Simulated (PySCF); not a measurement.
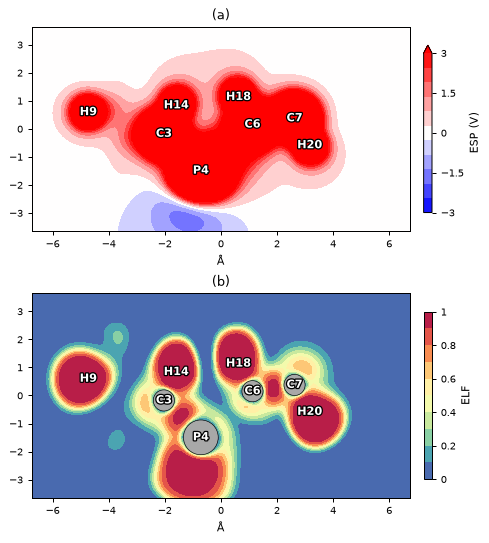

Figure. C7H15P. (a) electrostatic potential; (b) electron localisation function on the plane of atoms P4, C3 and H14. Grey discs cover the atomic cores in the ELF map.

Geometry: PBE0-D3(BJ)/def2-SVP.

Theory: PBE0/pcSseg-1, SCF density, gas phase, non-relativistic (PySCF).

```xyz
23

C     3.7012    0.6534    0.4407
C     2.4973   -0.1697    0.8732
C     1.5123   -0.4322   -0.2601
P     0.0994   -1.5212    0.2746
C    -1.1267   -1.1524   -1.1067
C    -1.6107    0.1287   -0.3966
C    -3.0889    0.4542   -0.4909
C    -1.0587   -0.2233    0.9996
H     4.2645    0.1448   -0.3580
H     3.3938    1.6375    0.0516
H     4.3935    0.8281    1.2785
H     2.8336   -1.1340    1.2920
H     1.9759    0.3476    1.6981
H     1.1486    0.5205   -0.6825
H     2.0200   -0.9684   -1.0816
H    -1.9031   -1.9351   -1.1212
H    -0.7283   -1.0425   -2.1269
H    -1.0372    0.9831   -0.7929
H    -3.3378    1.3538    0.0946
H    -3.6995   -0.3779   -0.1036
H    -3.3929    0.6362   -1.5342
H    -1.8144   -0.7245    1.6271
H    -0.6134    0.5942    1.5874
```

**Describe what can be read from this map.**

The plane passes through C, P and H nuclei. C–C (1.52 Å): the ELF peaks at about 0.95 between the atoms (a covalent bond). C–P (1.86 Å): the ELF peaks at about 0.95 between the atoms (a covalent bond). C–H (1.10 Å): the ELF climbs to about 1 towards the hydrogen, as it does in any bond to H; a covalent bond by its length. The ELF also peaks beside P4, away from the bonds: lone-pair regions. Outside the dense part of the molecule the potential is most negative (−1.6 V) near P4.

Timing: the PBE0/pcSseg-1 NMR shielding run behind this (23 atoms in its input) took 49 s of wall time on one thread of Arm Neoverse V1, with a peak memory of 1 GiB. The host was shared, so the time is rough.
